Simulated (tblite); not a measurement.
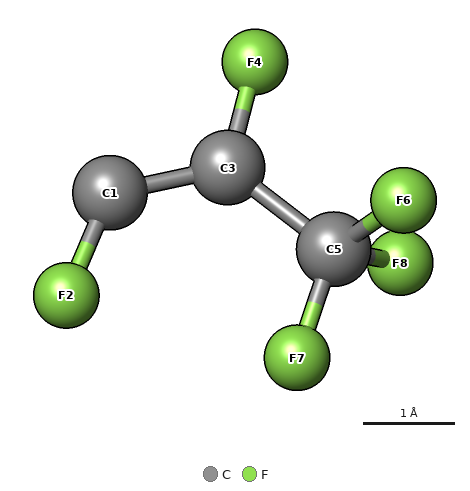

**Figure 1.** The input geometry (ball-and-stick view, seen at a tilt; atoms are numbered from 1 in the order of the input). Bond lengths as drawn: C–C 1.34 to 1.51 Å and C–F 1.31 to 1.33 Å.

Geometry relaxation, with input and output: C₃F₅ (charge +1)

The run: geometry relaxation of C₃F₅, charge +1, SMILES FC(=C=[F+])C(F)(F)F. Method and program: GFN2-xTB geometry optimisation, gas phase (tblite 0.8.0).

### Output
```
step      E/eV     max force
  0    -798.83342    5.892
  1    -799.63842    1.882
  2    -799.77461    2.575
  3    -799.87906    1.801
  4    -799.91628    0.392
  5    -799.92269    0.308
  6    -799.92936    0.358
  7    -799.93577    0.282
  8    -799.93866    0.221
  9    -799.94137    0.145
 10    -799.94413    0.209
 11    -799.94745    0.211
 12    -799.95074    0.150
 13    -799.95496    0.186
 14    -799.95991    0.242
 15    -799.96367    0.192
 16    -799.96517    0.098
 17    -799.96552    0.050
 18    -799.96567    0.046
 19    -799.96579    0.038
 20    -799.96593    0.052
 21    -799.96609    0.052
 22    -799.96621    0.034
 23    -799.96626    0.009
```

### Trajectory as extended XYZ (Å, eV, eV/Å), 24 frames, from step=0 to step=23
```
8
Properties=species:S:1:pos:R:3:forces:R:3 step=0 energy=-798.83342
C    -0.2995    1.2473   -0.5550   -4.0400  -3.6510   1.1510
F    -1.6225    1.2229   -0.6675    3.6120   1.0270  -0.0920
C     0.4687    0.2559   -0.0825    1.6780   5.2540  -2.0730
F     1.7660    0.4394   -0.0562   -0.3810  -0.9150   0.3680
C    -0.0141   -1.0692    0.4441   -1.2280  -3.1310   0.7590
F     0.2664   -1.1932    1.7193    0.0390   0.4620  -0.1620
F    -1.3199   -1.2143    0.2683    0.5560   0.1640   0.0130
F     0.6215   -2.0434   -0.2046   -0.2370   0.7890   0.0360
8
Properties=species:S:1:pos:R:3:forces:R:3 step=1 energy=-799.63842
C    -0.3573    1.1952   -0.5386    0.1810  -1.7230   0.7360
F    -1.5709    1.2376   -0.6688   -1.3400   0.9760  -0.5180
C     0.4927    0.3310   -0.1121    0.6440   1.4280  -0.5250
F     1.7605    0.4264   -0.0509    0.9030  -0.3140   0.2230
C    -0.0316   -1.1139    0.4549   -0.1760  -1.0900   0.3240
F     0.2670   -1.1866    1.7170    0.0160   0.3840  -0.0730
F    -1.3119   -1.2120    0.2685   -0.1520  -0.0490  -0.0260
F     0.6181   -2.0321   -0.2041   -0.0760   0.3880  -0.1400
8
Properties=species:S:1:pos:R:3:forces:R:3 step=2 energy=-799.77461
C    -0.3623    1.1579   -0.5235   -2.4990   0.4690  -0.4080
F    -1.5869    1.2566   -0.6780   -0.0700   0.6770  -0.2710
C     0.5072    0.3663   -0.1254    2.0800  -0.7690   0.5080
F     1.7754    0.4191   -0.0463    0.7570  -0.1940   0.1620
C    -0.0372   -1.1392    0.4621   -0.2150  -0.4360   0.2510
F     0.2673   -1.1790    1.7154    0.0280   0.3040   0.0290
F    -1.3135   -1.2125    0.2681   -0.1670  -0.1280   0.0050
F     0.6163   -2.0238   -0.2064    0.0880   0.0760  -0.2750
8
Properties=species:S:1:pos:R:3:forces:R:3 step=3 energy=-799.87906
C    -0.4089    1.1227   -0.5128    1.1730  -0.7590   0.4180
F    -1.6071    1.2898   -0.6932   -0.7970   0.4100  -0.2310
C     0.5584    0.3942   -0.1322   -1.7700   0.2400  -0.2280
F     1.8054    0.4075   -0.0383    1.4340   0.0950   0.0950
C    -0.0470   -1.1754    0.4745   -0.1260   0.7370  -0.0640
F     0.2682   -1.1651    1.7141    0.0400   0.0510   0.3760
F    -1.3181   -1.2153    0.2677   -0.2510  -0.2720   0.0590
F     0.6157   -2.0129   -0.2137    0.2970  -0.5010  -0.4250
8
Properties=species:S:1:pos:R:3:forces:R:3 step=4 energy=-799.91628
C    -0.4127    1.1141   -0.5096    0.1840  -0.2330   0.1120
F    -1.6146    1.2994   -0.6976   -0.2110   0.3030  -0.1330
C     0.5512    0.3959   -0.1333    0.1710  -0.1630   0.0910
F     1.8265    0.4068   -0.0360   -0.1530   0.0770  -0.0240
C    -0.0506   -1.1714    0.4757    0.1920   0.2910  -0.1670
F     0.2689   -1.1624    1.7185   -0.0240   0.0370   0.0880
F    -1.3216   -1.2191    0.2684   -0.1200  -0.2610   0.0840
F     0.6196   -2.0178   -0.2203   -0.0400  -0.0520  -0.0500
8
Properties=species:S:1:pos:R:3:forces:R:3 step=5 energy=-799.92269
C    -0.4124    1.1090   -0.5074   -0.2530  -0.0870   0.0120
F    -1.6182    1.3058   -0.7003    0.2290   0.2000  -0.0500
C     0.5541    0.3942   -0.1321    0.0720  -0.1920   0.0920
F     1.8274    0.4076   -0.0359   -0.0760   0.0730  -0.0170
C    -0.0485   -1.1672    0.4736    0.0870   0.1490  -0.0880
F     0.2686   -1.1612    1.7205   -0.0380   0.0430  -0.0530
F    -1.3240   -1.2236    0.2698    0.0530  -0.2130   0.0940
F     0.6195   -2.0191   -0.2221   -0.0740   0.0280   0.0090
8
Properties=species:S:1:pos:R:3:forces:R:3 step=6 energy=-799.92936
C    -0.4156    1.1007   -0.5043   -0.2930  -0.0050  -0.0260
F    -1.6179    1.3163   -0.7042    0.3300   0.1370  -0.0150
C     0.5557    0.3903   -0.1301   -0.0110  -0.1800   0.0750
F     1.8289    0.4098   -0.0359   -0.0860   0.0650  -0.0150
C    -0.0453   -1.1607    0.4702   -0.0240  -0.0090   0.0050
F     0.2676   -1.1590    1.7211   -0.0230   0.0540  -0.1380
F    -1.3248   -1.2321    0.2730    0.1640  -0.1360   0.0800
F     0.6181   -2.0197   -0.2239   -0.0570   0.0740   0.0340
8
Properties=species:S:1:pos:R:3:forces:R:3 step=7 energy=-799.93577
C    -0.4201    1.0899   -0.5003   -0.1820   0.0650  -0.0440
F    -1.6136    1.3316   -0.7094    0.2650   0.0950  -0.0060
C     0.5549    0.3822   -0.1264   -0.0990  -0.1100   0.0300
F     1.8282    0.4140   -0.0364   -0.0830   0.0370  -0.0040
C    -0.0417   -1.1524    0.4662   -0.0860  -0.1880   0.0750
F     0.2662   -1.1555    1.7193    0.0350   0.0640  -0.1050
F    -1.3228   -1.2450    0.2784    0.1360  -0.0370   0.0330
F     0.6155   -2.0194   -0.2254    0.0130   0.0740   0.0200
8
Properties=species:S:1:pos:R:3:forces:R:3 step=8 energy=-799.93866
C    -0.4224    1.0854   -0.4987   -0.0310   0.0700  -0.0310
F    -1.6093    1.3406   -0.7122    0.1080   0.1050  -0.0250
C     0.5524    0.3768   -0.1243   -0.1090  -0.0500   0.0000
F     1.8261    0.4167   -0.0368   -0.0820   0.0110   0.0060
C    -0.0409   -1.1510    0.4651   -0.0660  -0.1950   0.0790
F     0.2663   -1.1528    1.7175    0.0710   0.0510  -0.0210
F    -1.3205   -1.2517    0.2813    0.0370  -0.0110   0.0050
F     0.6148   -2.0184   -0.2260    0.0700   0.0190  -0.0120
8
Properties=species:S:1:pos:R:3:forces:R:3 step=9 energy=-799.94137
C    -0.4241    1.0824   -0.4976    0.0960   0.0720  -0.0200
F    -1.6041    1.3514   -0.7155   -0.0580   0.1230  -0.0490
C     0.5482    0.3710   -0.1225   -0.0890   0.0100  -0.0270
F     1.8223    0.4193   -0.0370   -0.0700  -0.0230   0.0180
C    -0.0410   -1.1534    0.4655   -0.0090  -0.1370   0.0480
F     0.2679   -1.1494    1.7160    0.0940   0.0160   0.0700
F    -1.3183   -1.2584    0.2841   -0.0710  -0.0150  -0.0110
F     0.6158   -2.0175   -0.2270    0.1070  -0.0460  -0.0290
8
Properties=species:S:1:pos:R:3:forces:R:3 step=10 energy=-799.94413
C    -0.4253    1.0810   -0.4972    0.1300   0.0890  -0.0230
F    -1.5992    1.3652   -0.7200   -0.1530   0.1280  -0.0620
C     0.5426    0.3649   -0.1210   -0.0520   0.0610  -0.0480
F     1.8169    0.4215   -0.0368   -0.0520  -0.0610   0.0320
C    -0.0412   -1.1585    0.4668    0.0410  -0.0530   0.0130
F     0.2714   -1.1456    1.7156    0.0920  -0.0360   0.1110
F    -1.3173   -1.2658    0.2869   -0.1130  -0.0350  -0.0090
F     0.6187   -2.0173   -0.2284    0.1080  -0.0930  -0.0140
8
Properties=species:S:1:pos:R:3:forces:R:3 step=11 energy=-799.94745
C    -0.4266    1.0817   -0.4976    0.0760   0.1140  -0.0370
F    -1.5940    1.3856   -0.7268   -0.1680   0.1130  -0.0610
C     0.5344    0.3581   -0.1199   -0.0140   0.1080  -0.0640
F     1.8088    0.4230   -0.0359   -0.0250  -0.1010   0.0450
C    -0.0411   -1.1668    0.4690    0.0780   0.0450  -0.0220
F     0.2778   -1.1414    1.7166    0.0620  -0.1020   0.0900
F    -1.3172   -1.2762    0.2905   -0.0770  -0.0650   0.0120
F     0.6245   -2.0186   -0.2301    0.0690  -0.1110   0.0370
8
Properties=species:S:1:pos:R:3:forces:R:3 step=12 energy=-799.95074
C    -0.4280    1.0858   -0.4993   -0.0170   0.1230  -0.0480
F    -1.5903    1.4077   -0.7344   -0.1130   0.0830  -0.0480
C     0.5254    0.3532   -0.1201    0.0040   0.1320  -0.0700
F     1.8001    0.4224   -0.0340    0.0000  -0.1260   0.0500
C    -0.0401   -1.1753    0.4713    0.0820   0.1100  -0.0400
F     0.2854   -1.1393    1.7184    0.0180  -0.1480   0.0200
F    -1.3175   -1.2875    0.2945    0.0180  -0.0850   0.0400
F     0.6315   -2.0215   -0.2306    0.0080  -0.0890   0.0950
8
Properties=species:S:1:pos:R:3:forces:R:3 step=13 energy=-799.95496
C    -0.4303    1.0944   -0.5028   -0.1240   0.1070  -0.0500
F    -1.5871    1.4364   -0.7446   -0.0090   0.0410  -0.0260
C     0.5138    0.3500   -0.1220    0.0070   0.1340  -0.0620
F     1.7888    0.4189   -0.0306    0.0200  -0.1300   0.0450
C    -0.0378   -1.1848    0.4740    0.0610   0.1430  -0.0430
F     0.2954   -1.1399    1.7207   -0.0320  -0.1680  -0.0720
F    -1.3168   -1.3027    0.3000    0.1370  -0.0920   0.0660
F     0.6406   -2.0268   -0.2289   -0.0600  -0.0350   0.1430
8
Properties=species:S:1:pos:R:3:forces:R:3 step=14 energy=-799.95991
C    -0.4340    1.1073   -0.5080   -0.1970   0.0580  -0.0370
F    -1.5848    1.4704   -0.7570    0.1070  -0.0070  -0.0020
C     0.4998    0.3494   -0.1257    0.0000   0.1060  -0.0360
F     1.7758    0.4118   -0.0256    0.0240  -0.1060   0.0240
C    -0.0338   -1.1934    0.4765    0.0170   0.1240  -0.0280
F     0.3069   -1.1442    1.7223   -0.0680  -0.1390  -0.1390
F    -1.3137   -1.3219    0.3076    0.2180  -0.0740   0.0740
F     0.6505   -2.0339   -0.2242   -0.1010   0.0360   0.1450
8
Properties=species:S:1:pos:R:3:forces:R:3 step=15 energy=-799.96367
C    -0.4384    1.1180   -0.5124   -0.1710   0.0050  -0.0140
F    -1.5836    1.4960   -0.7667    0.1420  -0.0270   0.0070
C     0.4894    0.3520   -0.1296   -0.0020   0.0470   0.0010
F     1.7665    0.4039   -0.0213    0.0080  -0.0590  -0.0040
C    -0.0299   -1.1969    0.4775   -0.0210   0.0590  -0.0040
F     0.3145   -1.1506    1.7221   -0.0610  -0.0660  -0.1180
F    -1.3085   -1.3375    0.3145    0.1820  -0.0350   0.0520
F     0.6566   -2.0394   -0.2180   -0.0770   0.0770   0.0800
8
Properties=species:S:1:pos:R:3:forces:R:3 step=16 energy=-799.96517
C    -0.4414    1.1203   -0.5135   -0.0920  -0.0100  -0.0020
F    -1.5828    1.5052   -0.7705    0.0960  -0.0210   0.0000
C     0.4864    0.3543   -0.1310   -0.0030   0.0010   0.0220
F     1.7640    0.4000   -0.0198   -0.0050  -0.0280  -0.0180
C    -0.0282   -1.1957    0.4772   -0.0210   0.0110   0.0100
F     0.3158   -1.1541    1.7206   -0.0250  -0.0120  -0.0400
F    -1.3044   -1.3442    0.3179    0.0690  -0.0070   0.0200
F     0.6572   -2.0403   -0.2148   -0.0180   0.0660   0.0080
8
Properties=species:S:1:pos:R:3:forces:R:3 step=17 energy=-799.96552
C    -0.4430    1.1189   -0.5129   -0.0340  -0.0060   0.0010
F    -1.5816    1.5078   -0.7718    0.0430  -0.0110  -0.0070
C     0.4859    0.3542   -0.1306   -0.0080  -0.0070   0.0210
F     1.7636    0.3993   -0.0200   -0.0070  -0.0230  -0.0180
C    -0.0279   -1.1946    0.4769   -0.0090   0.0000   0.0120
F     0.3155   -1.1544    1.7198   -0.0040  -0.0010   0.0050
F    -1.3027   -1.3465    0.3192    0.0050   0.0030   0.0050
F     0.6569   -2.0392   -0.2146    0.0140   0.0440  -0.0190
8
Properties=species:S:1:pos:R:3:forces:R:3 step=18 energy=-799.96567
C    -0.4440    1.1177   -0.5125    0.0050  -0.0040   0.0030
F    -1.5801    1.5105   -0.7731    0.0030  -0.0030  -0.0130
C     0.4849    0.3534   -0.1299   -0.0100  -0.0030   0.0160
F     1.7628    0.3989   -0.0204   -0.0050  -0.0230  -0.0160
C    -0.0278   -1.1944    0.4770   -0.0020   0.0010   0.0110
F     0.3157   -1.1541    1.7196    0.0030  -0.0040   0.0220
F    -1.3021   -1.3484    0.3201   -0.0180   0.0050   0.0000
F     0.6573   -2.0381   -0.2151    0.0240   0.0320  -0.0230
8
Properties=species:S:1:pos:R:3:forces:R:3 step=19 energy=-799.96579
C    -0.4451    1.1170   -0.5122    0.0300   0.0000   0.0030
F    -1.5785    1.5143   -0.7750   -0.0280   0.0020  -0.0160
C     0.4832    0.3523   -0.1290   -0.0070   0.0010   0.0110
F     1.7614    0.3979   -0.0209   -0.0020  -0.0240  -0.0120
C    -0.0277   -1.1947    0.4774    0.0040   0.0050   0.0080
F     0.3163   -1.1539    1.7199    0.0050  -0.0100   0.0260
F    -1.3016   -1.3508    0.3213   -0.0250   0.0040  -0.0010
F     0.6586   -2.0367   -0.2158    0.0240   0.0230  -0.0190
8
Properties=species:S:1:pos:R:3:forces:R:3 step=20 energy=-799.96593
C    -0.4459    1.1170   -0.5121    0.0440   0.0020   0.0020
F    -1.5770    1.5182   -0.7772   -0.0490   0.0060  -0.0160
C     0.4811    0.3515   -0.1279   -0.0030   0.0030   0.0070
F     1.7596    0.3960   -0.0216    0.0020  -0.0210  -0.0090
C    -0.0276   -1.1951    0.4782    0.0070   0.0100   0.0040
F     0.3172   -1.1543    1.7206    0.0020  -0.0160   0.0210
F    -1.3013   -1.3532    0.3226   -0.0200   0.0000   0.0000
F     0.6605   -2.0346   -0.2167    0.0160   0.0160  -0.0100
8
Properties=species:S:1:pos:R:3:forces:R:3 step=21 energy=-799.96609
C    -0.4464    1.1175   -0.5122    0.0410   0.0050  -0.0010
F    -1.5762    1.5209   -0.7796   -0.0500   0.0060  -0.0120
C     0.4792    0.3512   -0.1265    0.0030   0.0030   0.0040
F     1.7581    0.3930   -0.0227    0.0060  -0.0120  -0.0050
C    -0.0275   -1.1952    0.4793    0.0070   0.0110   0.0010
F     0.3179   -1.1555    1.7217   -0.0030  -0.0180   0.0110
F    -1.3012   -1.3549    0.3237   -0.0080  -0.0040   0.0020
F     0.6628   -2.0315   -0.2177    0.0030   0.0100  -0.0010
8
Properties=species:S:1:pos:R:3:forces:R:3 step=22 energy=-799.96621
C    -0.4462    1.1183   -0.5125    0.0260   0.0040  -0.0040
F    -1.5766    1.5200   -0.7807   -0.0330   0.0050  -0.0060
C     0.4787    0.3518   -0.1254    0.0070   0.0010   0.0020
F     1.7579    0.3901   -0.0240    0.0070  -0.0020  -0.0020
C    -0.0276   -1.1946    0.4803    0.0030   0.0070   0.0010
F     0.3177   -1.1573    1.7228   -0.0060  -0.0130   0.0020
F    -1.3014   -1.3545    0.3240    0.0030  -0.0070   0.0040
F     0.6641   -2.0283   -0.2186   -0.0060   0.0040   0.0040
8
Properties=species:S:1:pos:R:3:forces:R:3 step=23 energy=-799.96626
C    -0.4455    1.1187   -0.5127    0.0050   0.0040  -0.0060
F    -1.5778    1.5171   -0.7803   -0.0060   0.0010   0.0010
C     0.4796    0.3527   -0.1249    0.0050   0.0010   0.0010
F     1.7589    0.3889   -0.0247    0.0040   0.0050  -0.0010
C    -0.0278   -1.1936    0.4805   -0.0010   0.0010   0.0010
F     0.3168   -1.1585    1.7233   -0.0050  -0.0060   0.0000
F    -1.3016   -1.3529    0.3236    0.0040  -0.0070   0.0040
F     0.6640   -2.0268   -0.2189   -0.0070   0.0020   0.0010
```

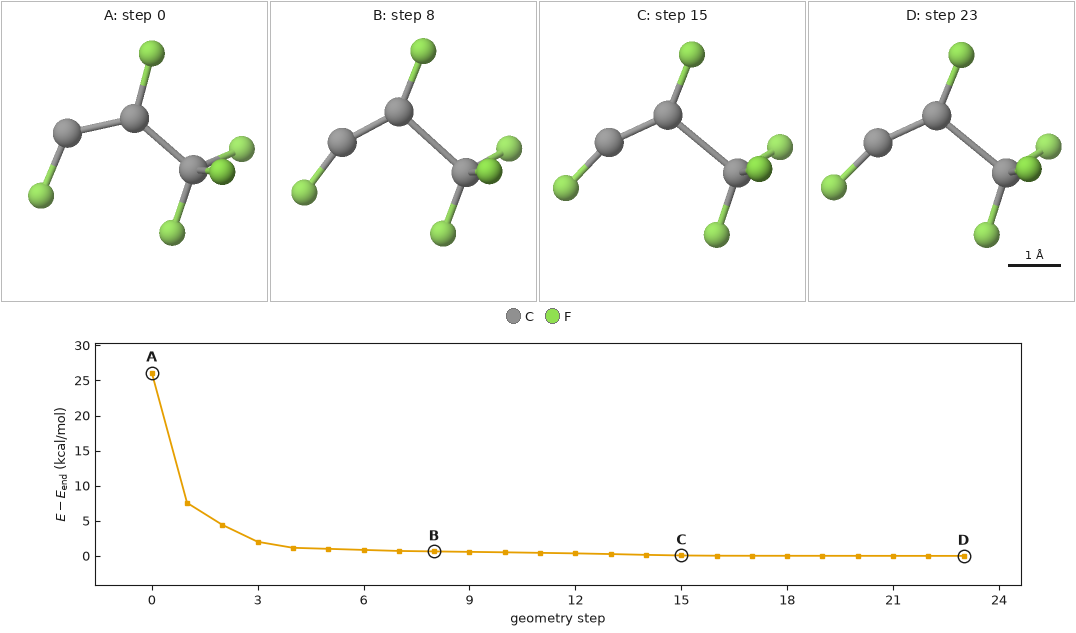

**Figure 2.** Frames of the relaxation (ball-and-stick view, seen at a tilt) above the curves, on which the letters mark them (steps are counted from 0).

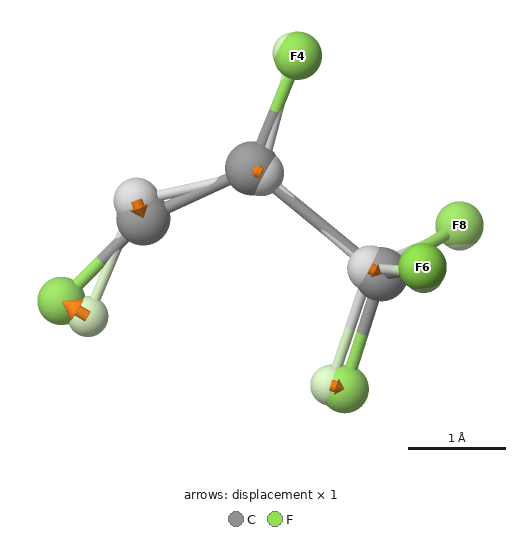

**Figure 3.** Start (faint) and end (solid) with the displacements as orange arrows, at true length (ball-and-stick view, seen at a tilt). The two geometries are laid on each other by the best rigid fit. The atom that moves furthest after the best rigid fit is F2 (0.32 Å). By element the largest moves are F 0.32 Å, C 0.20 Å. Among the contacts that change: C3–C5 1.505 → 1.736 Å, C1–F2 1.328 → 1.230 Å, C1–C3 1.340 → 1.262 Å, C5–F7 1.326 → 1.293 Å. Among the angles that change: F2–C1–C3 126.0° → 159.8°, C1–C3–F4 118.1° → 137.5°, C1–C3–C5 126.2° → 115.7°. The energy falls by 26.1 kcal/mol in 23 geometry steps. The largest force component goes from 5.3 to 0.007 eV/Å. (Atoms are counted from 1 in the order of the input.)

This output came from the following input.

### Input
```
{"job": {"kind": "relax", "xc": "GFN2-xTB", "basis": "xTB"}, "charge": 1, "multiplicity": 1}
C     -0.299500     1.247300    -0.555000
F     -1.622500     1.222900    -0.667500
C      0.468700     0.255900    -0.082500
F      1.766000     0.439400    -0.056200
C     -0.014100    -1.069200     0.444100
F      0.266400    -1.193200     1.719300
F     -1.319900    -1.214300     0.268300
F      0.621500    -2.043400    -0.204600
```

The first line tells a small driver script what to run in tblite; the rest is the geometry in Å.

Launch command:
```bash
OMP_NUM_THREADS=1 python <driver script> task.json out
```

### Results in brief

| quantity | value |
| --- | --- |
| outcome | converged |
| total energy | −799.9663 eV |
| hardware | 1 CPU thread, shared host |
| peak memory | 0.43 GiB |

Run time: the GFN2-xTB geometry optimisation behind this (8 atoms in its input) took 0.1 s (wall time) on one thread of Arm Neoverse V1. The machine was shared with other jobs.
